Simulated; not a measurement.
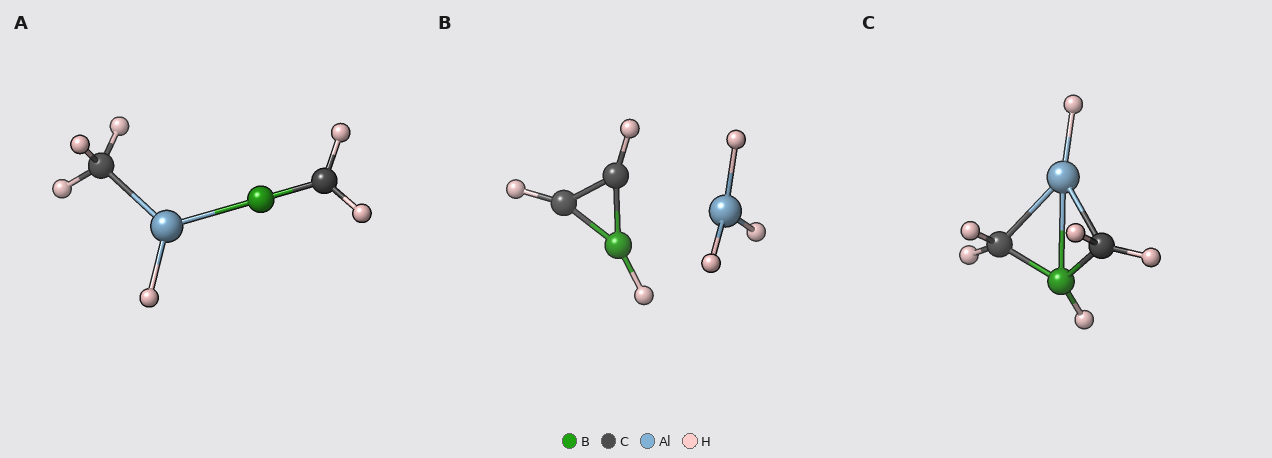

3 stationary structures of one formula. Geometries: PBE-D4/def2-SVP. Electronic energies: PBE-D4/def2-SVP, without zero-point energy. No frequency run is at hand to confirm each as a minimum. Each is one conformer, not always the lowest.

### Rank them by energy, lowest first.

C is lowest; A lies 1.373 eV above it, B lies 2.099 eV above it.

Run times: 3 timed runs behind this (inputs of 10 atoms) took 20 to 42 s of wall time each, on 2 threads of Arm Neoverse V2. The hosts were shared, and the program was a development build.
